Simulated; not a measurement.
**Σ3 (111) boundary in fcc Al: structure and resistance**

Aim: the relaxed structure and the specific resistance of the Σ3 (111) boundary in fcc Al.

Calculated with an electronic-structure code; plane-wave DFT, PBE, PAW files; relaxation of a bicrystal slab with its lowest layers held; PAW set soft_1, in the first sound run; inputs show where later runs differ.

## (1) The structure

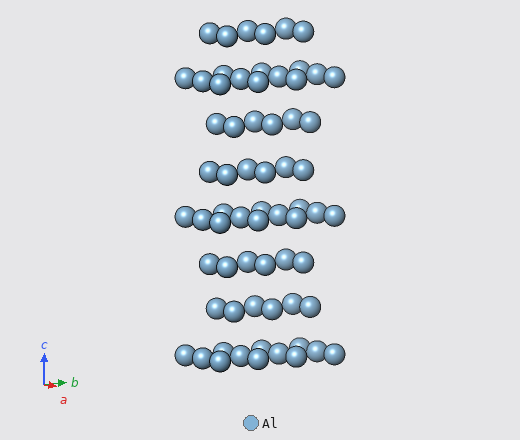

The starting structure, seen from the side, with the c axis up (aluminium light blue). 2×3×1 cells are drawn. Some periodic images of atoms are drawn too.

The cell holds 8 atoms: 8 Al. Cell: a = 2.862 Å, b = 2.862 Å, c = 27.360 Å, α = 90.0°, β = 90.0°, γ = 120.0°. It derives from Al. built on the (1 1 1) plane; 1 overlapping atoms removed and the grains opened by 0 Å. Vacuum lies along c.

## (2) Relaxing the bicrystal

The boundary is built by mirroring the lower grain in the boundary plane and removing any atoms that overlap. A thin bicrystal slab is relaxed first, with the lowest layers held and the upper grain free to shift and open.

File input.yaml:

```yaml
crystal:
  lattice:
    - [2.862347037, 0.0, 0.0]
    - [-1.4311735185, 2.4788652485, 0.0]
    - [0.0, 0.0, 27.3596759844]
  atoms:
    - { symbol: Al, position: [0.0, 0.0, 0.1827507023] }
    - { symbol: Al, position: [0.3333333333, 0.6666666667, 0.2681719101] }
    - { symbol: Al, position: [0.6666666667, 0.3333333333, 0.353593118] }
    - { symbol: Al, position: [0.0, 0.0, 0.4390143258] }
    - { symbol: Al, position: [0.6666666667, 0.3333333333, 0.5244355337] }
    - { symbol: Al, position: [0.3333333333, 0.6666666667, 0.6098567416] }
    - { symbol: Al, position: [0.0, 0.0, 0.6952779494] }
    - { symbol: Al, position: [0.6666666667, 0.3333333334, 0.7806991573] }
kpoints:
  mp_grid: { grid: [9, 9, 1] }
hamiltonian:
  xc: pbe
  pseudopotentials: { kind: paw, paw: { folder: soft_1 } }
scf:
  occupations: { method: fermi_dirac, width: 0.1 }
relax:
  f_tol: 0.03
  max_steps: 80
  constraints: [{ sites: [0, 1] }]
```

The run is started by

```sh
$ dft run input.yaml --threads 8 --pin off --max-ram 15360MiB --backend cpu --events-out ev --progress --plain --runs-dir out
```

Numbers of over 12 decimals in the logs are rounded to 6 here.

The log of the run:

```text
Engine: dft, aarch64-unknown-linux-gnu
Pseudopotentials: kind: paw
Pseudopotential: Al, paw, valence charge 3, recommended cutoff 420 eV (normal), soft_1/Al.paw
Functional definition: PBE
  parameter kappa = 0.804
  parameter beta = 0.066725
  exchange = pbe_x(kappa = kappa, mu = beta*pi^2/3)
  correlation = pbe_c(beta = beta)
Crystal: 8 atoms, lattice volume = 194.127 Å³
Basis set: ecut = 420 eV, 3823 PW (Γ), exchange–correlation on 40×40×384 points (8 copies of the dense FFT grid, shifted against one another)
Bands: 20, of which v1, the nominal top of the filled ones, is band 12 counted from 1 (11 counted from 0)
Symmetry: 6 space group operations
Space group: P3m1 (ITA 156), of the structure as read, at distance tolerance 5.8e-5 Å
k-points: 12 of 81 (time reversal used)
Non-local potential: Al, projectors of the file, l = 0: 2, l = 1: 2, l = 2: 1
PAW form: soft (Blöchl's): semilocal exchange-correlation on the pseudo side does not see the compensation charge
PAW one-centre angular grid: Al, 110 points (default); XC on 64 Gauss nodes
Initial density: superposition of atomic densities (neutral atoms: chi_scale 0, normalization atom)
Initial wavefunctions: pseudopotential atomic-orbital guess
Functional: x = pbe(κ = 0.804, μ = 0.219515), c = pbe(β = 0.066725)
SCF iter   1: F=—  HF=-4300.074037 eV  |F-HF|=—  |Δ(HF+E_count)|=         —  Δρ=2.13e-2  dr2=1.15e1  ethr=3.10e-3  ⟨swp⟩=9.2  Hψ=1721  notcnv=0  defer=2
preconditioner: auto → LDOS  [metal: Δε(μ)=0.022 eV  Ē_g=7.055 eV  σ=0.100 eV  W_gap=0.05  n_scr=16 (ndim 8)  ℏωp=13.1 eV  f_vac=0.220  D(μ)=4.03/eV (n_scr^D=16)  β→1.0]
SCF iter   2: F=—  HF=-4299.270895 eV  |F-HF|=—  |Δ(HF+E_count)|=   8.03e-1  Δρ=7.29e-3  dr2=2.76e-1  ethr=3.10e-3  ⟨swp⟩=3.8  Hψ=573  notcnv=0  defer=11
SCF iter   3: F=—  HF=-4299.270558 eV  |F-HF|=—  |Δ(HF+E_count)|=   3.37e-4  Δρ=1.92e-3  dr2=4.78e-2  ethr=1.15e-3  ⟨swp⟩=3.4  Hψ=455  notcnv=0  defer=11
SCF iter   4: F=—  HF=-4299.265330 eV  |F-HF|=—  |Δ(HF+E_count)|=   5.23e-3  Δρ=3.58e-4  dr2=9.61e-4  ethr=1.99e-4  ⟨swp⟩=2.5  Hψ=376  notcnv=0  defer=11
SCF iter   5: F=—  HF=-4299.265392 eV  |F-HF|=—  |Δ(HF+E_count)|=   6.14e-5  Δρ=1.08e-4  dr2=4.88e-5  ethr=4.00e-6  ⟨swp⟩=2.3  Hψ=413  notcnv=0  defer=11
SCF iter   6: F=-4299.265392 eV  HF=-4299.265395 eV  |F-HF|=3.14e-6  |Δ(HF+E_count)|=   3.90e-6  Δρ=2.12e-5  dr2=4.15e-6  ethr=9.38e-8  ⟨swp⟩=5.0  Hψ=856  notcnv=0
SCF 1 converged in 6 iterations: F = -4299.265392 eV  dr2 = 4.15e-6
  greatest PAW one-centre occupation: 0.464 electrons in one spin orbital (limit 2), on the Al atom at site 0 (counted from 0), in its partial waves of l = 0
relax step   1: F+E_penalty+E_count = -4299.26539234 eV  Δ(F+E_penalty+E_count) = +0.000e0 eV  max|allowed force component| = 8.432e-2 eV/Å  Δτ_max = 0.0000 Å  (6 SCF iters, dr2 threshold 2.25e-5 eV, accepted)
Initial density: handed on by an earlier stage of this run
Initial wavefunctions: those handed on with the density
iter 1 solved again at ethr=1.13e-4 eV; its pass at ethr=3.10e-3 eV (dr2=2.72e-2 eV) is discarded
SCF iter   1: F=—  HF=-4299.270044 eV  |F-HF|=—  |Δ(HF+E_count)|=         —  Δρ=1.01e-3  dr2=2.38e-2  ethr=1.13e-4  ⟨swp⟩=1.2  Hψ=859  notcnv=0  defer=11
preconditioner: auto → LDOS  [metal: Δε(μ)=0.063 eV  Ē_g=6.879 eV  σ=0.100 eV  W_gap=0.15  n_scr=16 (ndim 8)  ℏωp=13.1 eV  f_vac=0.233  D(μ)=3.54/eV (n_scr^D=14)  β→1.0]
SCF iter   2: F=—  HF=-4299.268134 eV  |F-HF|=—  |Δ(HF+E_count)|=   1.91e-3  Δρ=5.35e-4  dr2=3.04e-3  ethr=9.90e-5  ⟨swp⟩=2.1  Hψ=290  notcnv=0  defer=11
SCF iter   3: F=—  HF=-4299.267865 eV  |F-HF|=—  |Δ(HF+E_count)|=   2.68e-4  Δρ=9.57e-5  dr2=1.23e-4  ethr=1.27e-5  ⟨swp⟩=2.4  Hψ=387  notcnv=0  defer=11
SCF iter   4: F=—  HF=-4299.267852 eV  |F-HF|=—  |Δ(HF+E_count)|=   1.31e-5  Δρ=2.17e-5  dr2=2.94e-6  ethr=5.11e-7  ⟨swp⟩=2.0  Hψ=329  notcnv=0  defer=11
SCF iter   5: F=—  HF=-4299.267875 eV  |F-HF|=—  |Δ(HF+E_count)|=   2.28e-5  Δρ=6.17e-6  dr2=2.69e-7  ethr=1.23e-8  ⟨swp⟩=2.5  Hψ=400  notcnv=0  defer=11
SCF iter   6: F=-4299.267875 eV  HF=-4299.267875 eV  |F-HF|=1.32e-9  |Δ(HF+E_count)|=   3.19e-8  Δρ=1.63e-6  dr2=1.17e-8  ethr=4.17e-10  ⟨swp⟩=5.0  Hψ=829  notcnv=0
SCF 2 converged in 6 iterations: F = -4299.267875 eV  dr2 = 1.17e-8
relax step   2: F+E_penalty+E_count = -4299.26787515 eV  Δ(F+E_penalty+E_count) = -2.483e-3 eV  max|allowed force component| = 3.441e-2 eV/Å  Δτ_max = 0.0540 Å  (6 SCF iters, accepted)
SCF iter   1: F=—  HF=-4299.268108 eV  |F-HF|=—  |Δ(HF+E_count)|=         —  Δρ=2.25e-4  dr2=2.31e-3  ethr=4.91e-5  ⟨swp⟩=3.0  Hψ=649  notcnv=0  defer=11
preconditioner: auto → LDOS  [metal: Δε(μ)=0.055 eV  Ē_g=6.880 eV  σ=0.100 eV  W_gap=0.13  n_scr=16 (ndim 8)  ℏωp=13.1 eV  f_vac=0.233  D(μ)=3.54/eV (n_scr^D=14)  β→1.0]
SCF iter   2: F=—  HF=-4299.268025 eV  |F-HF|=—  |Δ(HF+E_count)|=   8.34e-5  Δρ=6.43e-5  dr2=3.38e-5  ethr=9.63e-6  ⟨swp⟩=1.0  Hψ=336  notcnv=0  defer=11
SCF iter   3: F=—  HF=-4299.268038 eV  |F-HF|=—  |Δ(HF+E_count)|=   1.30e-5  Δρ=1.66e-5  dr2=4.55e-6  ethr=1.41e-7  ⟨swp⟩=2.4  Hψ=406  notcnv=0  defer=11
SCF iter   4: F=—  HF=-4299.268037 eV  |F-HF|=—  |Δ(HF+E_count)|=   5.12e-7  Δρ=3.40e-6  dr2=2.08e-7  ethr=1.90e-8  ⟨swp⟩=1.4  Hψ=239  notcnv=0  defer=11
SCF iter   5: F=-4299.268037 eV  HF=-4299.268037 eV  |F-HF|=6.25e-9  |Δ(HF+E_count)|=   2.29e-8  Δρ=9.62e-7  dr2=6.06e-9  ethr=4.17e-10  ⟨swp⟩=5.1  Hψ=819  notcnv=0
SCF 3 converged in 5 iterations: F = -4299.268037 eV  dr2 = 6.06e-9
relax step   3: F+E_penalty+E_count = -4299.26803739 eV  Δ(F+E_penalty+E_count) = -1.622e-4 eV  max|allowed force component| = 2.527e-3 eV/Å  Δτ_max = 0.0116 Å  (5 SCF iters, accepted)
SCF converged after 5 iterations
Free energy (F): -4299.268037 eV
Harris-Foulkes:  -4299.268037 eV  (|F-HF|=6.25e-9)
Internal energy: -4299.150692 eV  (E = F + TS)
E sigma→0 (E₀):  -4299.209365 eV
Entropy (-TS):   -0.117345 eV (-14.668 meV/atom)
Fermi energy:    4.135125 eV
--- Per-component energies (eV) ---
  E_band       = -3.065665
  E_kinetic    = 175.593984
  E_local      = -3253.024151  (includes V_loc(G=0)·N_el)
  E_nonlocal   = 80.030674
  E_hartree    = 1625.952140
  E_xc         = -298.840104
  E_vxc        = -229.786264  (∫ρ·V_xc dr)
  E_paw        = -3755.011690  (= ΣΔE_a)
  E_vpaw       = -27.786327  (= ΣTr[D̂ρ^β])
  E_aug_tail   = -0.000016  (compensation charges beyond the density's cutoff)
  E_ewald      = 1126.148471
  E_smearing   = -0.117345  (= −TS)
  E_closure    = -0.000000  (closes the sum)
  Σ components = -4299.268037   (vs F -4299.268037, Δ=0.00e0)
--- Forces (eV/Å), atoms counted from 1 ---
  atom   1  Al     0.00000000    -0.00000000    -0.10280532
  atom   2  Al     0.00000000    -0.00000000     0.09829906
  atom   3  Al     0.00000000     0.00000000     0.00060415
  atom   4  Al     0.00000000     0.00000000     0.00142931
  atom   5  Al     0.00000000     0.00000000    -0.00252739
  atom   6  Al    -0.00000000     0.00000000     0.00218002
  atom   7  Al    -0.00000000    -0.00000000     0.00162091
  atom   8  Al    -0.00000000    -0.00000000     0.00121112
  max |Σ_I F_I| component: 1.19e-5 eV/Å
--- Relaxed structure (3 steps of the walk, 3 accepted, 0 SCFs on fresh bases) ---
  F+E_penalty+E_count = -4299.26803739 eV   max|allowed force component| = 2.527e-3 eV/Å
  atoms:
    - { symbol: Al, position: [-5.493291007798418e-18, 0.0, 0.182751] }
    - { symbol: Al, position: [0.333333, 0.666667, 0.2681719101] }
    - { symbol: Al, position: [0.666667, 0.333333, 0.353421] }
    - { symbol: Al, position: [-5.1361674301114676e-18, 0, 0.439306] }
    - { symbol: Al, position: [0.666667, 0.333333, 0.525705] }
    - { symbol: Al, position: [0.333333, 0.666667, 0.610634] }
    - { symbol: Al, position: [-4.450042516532332e-18, 0, 0.696129] }
    - { symbol: Al, position: [0.666667, 0.333333, 0.782806] }
```

Run time: 2.7 s. Hardware: 8 threads of Arm Neoverse N1, shared host; peak memory 0.48 GiB.

Step by step:

```csv
step,energy less that of the first step (eV),largest force component (eV/Å)
1,0.0000,0.0843
2,-0.0025,0.0344
3,-0.0026,0.0025
```

Forces are held to the 6 operations that the run works with; a distortion that breaks them can't arise in this run.

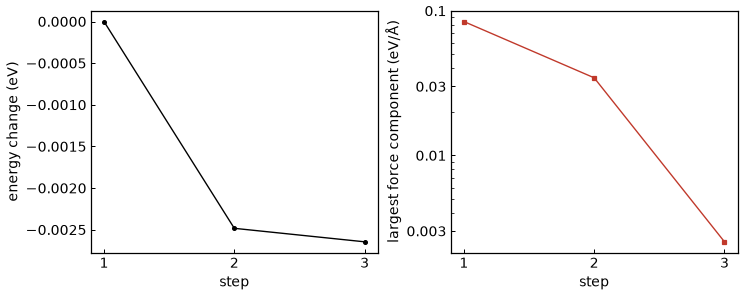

Energy and largest force along the relaxation.

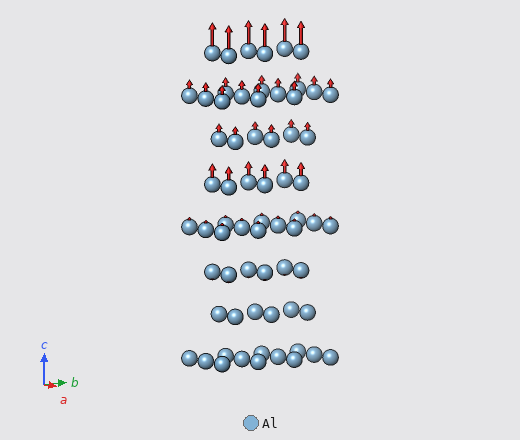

Displacements in the relaxation, exaggerated; the longest in the cell stands for 0.06 Å. 2×3×1 cells are drawn. Some periodic images of atoms are drawn too.

The atoms that moved most (Å):

```
atom     dx     dy     dz  length
 Al8  0.000  0.000  0.058   0.058
 Al5  0.000  0.000  0.035   0.035
 Al7  0.000  0.000  0.023   0.023
 Al6  0.000  0.000  0.021   0.021
 Al4  0.000  0.000  0.008   0.008
```

Numbers from this step:

| Item | Value |
| --- | --- |
| free energy | -4299.2680 eV |
| energy at zero smearing | -4299.2094 eV |
| Fermi energy | 4.135 eV |

The largest force component on a free atom ends at 0.0025 eV/Å, under the tolerance of 0.03, after 3 steps.

(Part 1 of 3 ends here.)

[Logs are printed without paths, hosts, clocks, repeated set-up lines and the standing remarks that a program may print on its own settings, such as how far it seeks lower states.]

[Hosts, paths, dates, database ids (printed as entryN), source tags and the programs' standing remarks are cut or masked in the printed files.]
